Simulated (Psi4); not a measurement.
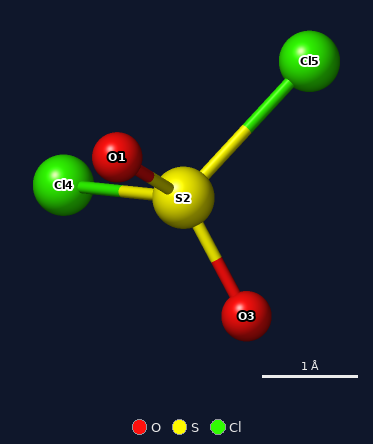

The input geometry (ball-and-stick view, seen at a tilt; atoms are numbered from 1 in the order of the input). Bond lengths as drawn: Cl–S 2.01 Å and O–S 1.42 Å.

**Single-point calculation of SCl2O2**

System: SCl2O2, SMILES O=S(=O)(Cl)Cl.
Method: PBE0/6-31G*, RKS (Psi4 1.11).

The geometry comes from this level: PBE0-D4/def2-TZVP.

### Input (input.inp)
```
memory 1.6 GB

molecule m {
  0 1
  O      0.866100     0.300300    -1.246600
  S     -0.068500     0.126800    -0.197800
  O     -1.381700     0.653700    -0.241000
  Cl    -0.209600    -1.845200     0.179900
  Cl     0.793700     0.764400     1.505600
  symmetry c1
}

set {
  basis 6-31G*
  scf_type df
  scf_initial_accelerator none
}

E = energy('pbe0')
```

Run on 1 thread of Intel Xeon (Granite Rapids), 64 GiB of memory available, shared host.

Launched with:
```bash
psi4 -i input.inp -o input.out -n 1
```

### The program's output
```
Psi4 1.11 release

   => Loading Basis Set <=

    Name: 6-31G*
    Role: ORBITAL
    Keyword: BASIS

         ---------------------------------------------------------
                                   SCF
                              RKS Reference
                        1 Threads,   1525 MiB Core
         ---------------------------------------------------------

  ==> Geometry <==

    Molecular point group: c1
    Full point group: C1

    Geometry (in Angstrom), charge = 0, multiplicity = 1:

       Center              X                  Y                   Z               Mass
    ------------   -----------------  -----------------  -----------------  -----------------
         O            0.791504993239     0.438322279449    -1.461850002879    15.994914619570
         S           -0.143095006761     0.264822279449    -0.413050002879    31.972071174400
         O           -1.456295006761     0.791722279449    -0.456250002879    15.994914619570
         CL          -0.284195006761    -1.707177720551    -0.035350002879    34.968852682000
         CL           0.719104993239     0.902422279449     1.290349997121    34.968852682000

  Running in c1 symmetry.

  Rotational constants: A =      0.11620  B =      0.07772  C =      0.06410 [cm^-1]
  Rotational constants: A =   3483.62069  B =   2330.09741  C =   1921.76463 [MHz]
  Nuclear repulsion =  404.866142157148261

  Charge       = 0
  Multiplicity = 1
  Electrons    = 66
  Nalpha       = 33
  Nbeta        = 33

  ==> Algorithm <==

  SCF Algorithm Type is DF.
  DIIS enabled.
  MOM disabled.
  Fractional occupation disabled.
  Guess Type is SAD.
  Energy threshold   = 1.00e-06
  Density threshold  = 1.00e-06
  Integral threshold = 1.00e-12

  ==> Primary Basis <==

  Basis Set: 6-31G*
    Blend: 6-31G*
    Number of shells: 36
    Number of basis functions: 87
    Number of Cartesian functions: 87
    Spherical Harmonics?: false
    Max angular momentum: 2

  ==> DFT Potential <==

   => LibXC <=

    Version 7.1.2

   => Composite Functional: PBE0 <=

    PBE0 Hyb-GGA Exchange-Correlation Functional

    Deriv               =              1
    GGA                 =           TRUE
    Meta                =          FALSE

    Exchange Hybrid     =           TRUE
    MP2 Hybrid          =          FALSE

   => Exchange Functionals <=

    0.7500   Perdew, Burke & Ernzerhof

   => Exact (HF) Exchange <=

    0.2500               HF

   => Correlation Functionals <=

    1.0000   Perdew, Burke & Ernzerhof

   => LibXC Density Thresholds  <==

    XC_HYB_GGA_XC_PBEH:  1.00E-15

   => Molecular Quadrature <=

    Radial Scheme          =       TREUTLER
    Pruning Scheme         =           NONE
    Nuclear Scheme         =       TREUTLER

    Blocking Scheme        =         OCTREE
    BS radius alpha        =              1
    Pruning alpha          =              1
    Radial Points          =             75
    Spherical Points       =            302
    Total Points           =         104647
    Total Blocks           =            844
    Max Points             =            256
    Max Functions          =             84
    Weights Tolerance      =       1.00E-15

   => Loading Basis Set <=

    Name: (6-31G* AUX)
    Role: JKFIT
    Keyword: DF_BASIS_SCF

  ==> Integral Setup <==

  DFHelper Memory: AOs need 0.035 GiB; user supplied 0.907 GiB.
  SCF_SUBTYPE=INCORE selected. In-core MEM_DF algorithm will be used.
  Using in-core AOs.

  ==> MemDFJK: Density-Fitted J/K Matrices <==

    J tasked:                   Yes
    K tasked:                   Yes
    wK tasked:                   No
    Memory [MiB]:               928
    Algorithm:                 Core
    Schwarz Cutoff:           1E-12
    Mask sparsity (%):       1.5854
    Fitting Condition:        1E-10

   => Auxiliary Basis Set <=

  Basis Set: (6-31G* AUX)
    Blend: CC-PVDZ-JKFIT
    Number of shells: 156
    Number of basis functions: 552
    Number of Cartesian functions: 552
    Spherical Harmonics?: false
    Max angular momentum: 3

  Cached 100.0% of DFT collocation blocks in 0.210 [GiB].

  Minimum eigenvalue in the overlap matrix is 4.9012727617E-03.
  Reciprocal condition number of the overlap matrix is 8.2411963881E-04.
    Using symmetric orthogonalization.

  ==> Pre-Iterations <==

  SCF Guess: Superposition of Atomic Densities via on-the-fly atomic UHF (no occupation information).

   -------------------------
    Irrep   Nso     Nmo
   -------------------------
     A         87      87
   -------------------------
    Total      87      87
   -------------------------

  ==> Iterations <==

                           Total Energy        Delta E     RMS |[F,P]|

   @DF-RKS iter SAD: -1468.83027348317751   -1.46883e+03   0.00000e+00
   @DF-RKS iter   1: -1468.05008826679205    7.80185e-01   9.55211e-03 DIIS
   @DF-RKS iter   2: -1467.24221108851930    8.07877e-01   1.90844e-02 DIIS
   @DF-RKS iter   3: -1468.30133370507724   -1.05912e+00   1.51928e-03 DIIS
   @DF-RKS iter   4: -1468.30940152780659   -8.06782e-03   7.59078e-04 DIIS
   @DF-RKS iter   5: -1468.31161580652315   -2.21428e-03   1.90912e-04 DIIS
   @DF-RKS iter   6: -1468.31175289452494   -1.37088e-04   2.63693e-05 DIIS
   @DF-RKS iter   7: -1468.31175578680586   -2.89228e-06   3.94250e-06 DIIS
   @DF-RKS iter   8: -1468.31175582217429   -3.53684e-08   3.13259e-06 DIIS
   @DF-RKS iter   9: -1468.31175584911921   -2.69449e-08   9.39055e-07 DIIS
  Energy and wave function converged.

  ==> Post-Iterations <==

   Electrons on quadrature grid:
      Ntotal   =   66.0000133401 ; deviation = 1.334e-05

    Orbital Energies [Eh]
    ---------------------

    Doubly Occupied:

       1A   -101.772300     2A   -101.772287     3A    -89.341541
       4A    -19.294025     5A    -19.293992     6A     -9.591641
       7A     -9.591619     8A     -8.279126     9A     -7.328298
      10A     -7.328284    11A     -7.317499    12A     -7.317483
      13A     -7.317116    14A     -7.317101    15A     -6.216673
      16A     -6.216225    17A     -6.214726    18A     -1.231911
      19A     -1.120142    20A     -0.952441    21A     -0.913700
      22A     -0.690543    23A     -0.593479    24A     -0.567769
      25A     -0.538184    26A     -0.431562    27A     -0.428353
      28A     -0.426419    29A     -0.414686    30A     -0.402053
      31A     -0.368564    32A     -0.365701    33A     -0.363359

    Virtual:

      34A     -0.114032    35A     -0.026412    36A      0.049884
      37A      0.080677    38A      0.274696    39A      0.281701
      40A      0.337143    41A      0.361741    42A      0.381236
      43A      0.394845    44A      0.439472    45A      0.455770
      46A      0.456617    47A      0.472008    48A      0.507071
      49A      0.529756    50A      0.578176    51A      0.619152
      52A      0.645577    53A      0.742692    54A      0.768059
      55A      0.819908    56A      0.822937    57A      0.825190
      58A      0.829496    59A      0.865284    60A      0.866084
      61A      0.901375    62A      0.927694    63A      0.960633
      64A      0.986833    65A      0.993057    66A      1.113210
      67A      1.148737    68A      1.207925    69A      1.241601
      70A      1.253287    71A      1.467035    72A      1.538031
      73A      1.737563    74A      1.748123    75A      1.775939
      76A      1.779689    77A      1.905656    78A      2.017917
      79A      2.075053    80A      2.264794    81A      2.735370
      82A      2.817170    83A      3.768571    84A      3.801345
      85A      3.841583    86A      4.212821    87A      4.234439

    Final Occupation by Irrep:
              A
    DOCC [    33 ]
    NA   [    33 ]
    NB   [    33 ]

  @DF-RKS Final Energy: -1468.31175584911921

   => Energetics <=

    Nuclear Repulsion Energy =            404.8661421571482606
    One-Electron Energy =               -2830.8267967046313061
    Two-Electron Energy =                1032.3704585211332869
    DFT Exchange-Correlation Energy =     -74.7215598227694215
    Empirical Dispersion Energy =           0.0000000000000000
    VV10 Nonlocal Energy =                  0.0000000000000000
    Total Energy =                      -1468.3117558491192085

Computation Completed

Properties will be evaluated at   0.000000,   0.000000,   0.000000 [a0]

Properties computed using the SCF density matrix

 Multipole Moments:

 ------------------------------------------------------------------------------------
     Multipole            Electronic (a.u.)      Nuclear  (a.u.)        Total (a.u.)
 ------------------------------------------------------------------------------------

 L = 1.  Multiply by 2.5417464519 to convert [e a0] to [Debye]
 Dipole X            :          0.5660263           -0.4051014            0.1609249
 Dipole Y            :         -1.0471578            0.7495985           -0.2975593
 Dipole Z            :          1.6325470           -1.1689849            0.4635621
 Magnitude           :                                                    0.5738712

 ------------------------------------------------------------------------------------

	total time  =          2 seconds =       0.03 minutes

    Psi4 run time: 0:00:02.95
```

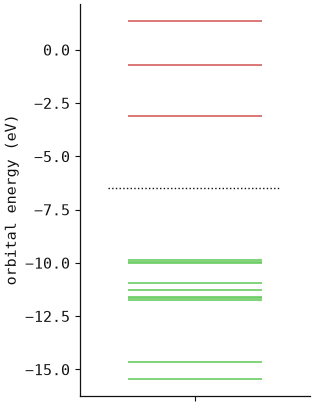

Orbital energies near the frontier; the dotted line parts filled from empty levels, and levels within 0.02 eV of each other stand side by side. Highest filled −9.89 eV, lowest empty −3.10 eV, 6.79 eV apart.

### Results in brief

| quantity | value |
| --- | --- |
| outcome | converged |
| total energy | −1468.311756 hartree |
| basis functions | 87 |
| HOMO | −9.89 eV |
| LUMO | −3.10 eV |
| dipole moment | 1.46 D |
| wall time | 3.9 s |
| peak memory | 0.42 GiB |
